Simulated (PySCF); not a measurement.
```xyz
12

C     2.7501   -0.7203   -0.0227
C     1.8853    0.1155   -0.0471
Si    0.4927    1.3395   -0.0875
Si   -1.5205    0.2776    0.2779
N    -1.3528   -1.3075   -0.3791
H     3.5203   -1.4381   -0.0063
H     0.8185    2.3349    0.9474
H     0.6196    2.0192   -1.3852
H    -1.9082    0.2962    1.7046
H    -2.6617    0.8398   -0.4539
H    -2.1395   -1.9364   -0.3616
H    -0.5026   -1.8210   -0.2125
```

Geometry: GFN2-xTB, NEB image 0 of 0 to 8.

All numbers below come from PBE0/pcSseg-1, SCF density, gas phase, non-relativistic (PySCF).

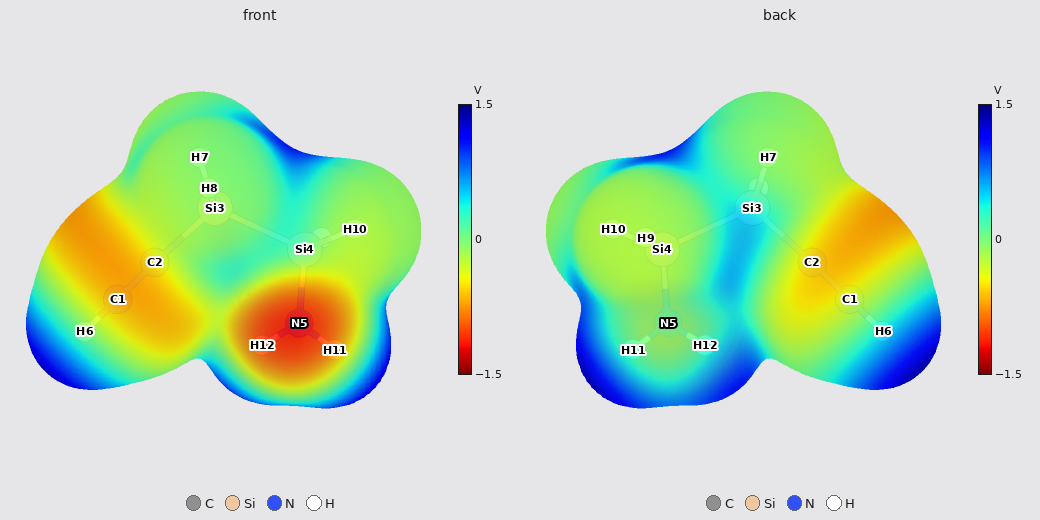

C$_{2}$H$_{7}$NSi$_{2}$ (SMILES C#C[SiH2][SiH2]N). The molecular electrostatic potential painted on the density surface at 0.001 e/bohr³, seen from the front and from behind; red is negative and blue positive.

> Which sites attract a positive test charge, and which a negative one?

A positive charge is drawn to the negative regions and a negative charge to the positive ones. The most negative region (about −1.1 V) lies over N5, the most positive (about +1.3 V) over H6 and H11. N5 is a likely acceptor of a hydrogen bond.

> How polar is the molecule by this calculation?

Its dipole moment is 1.43 D.

Time and hardware: the PBE0/pcSseg-1 NMR shielding run behind this (12 atoms in its input) took 22 s (wall time) on one thread of AMD EPYC 7R43, with a peak memory of 0.64 GiB. The host was shared with other jobs, which can slow a run.
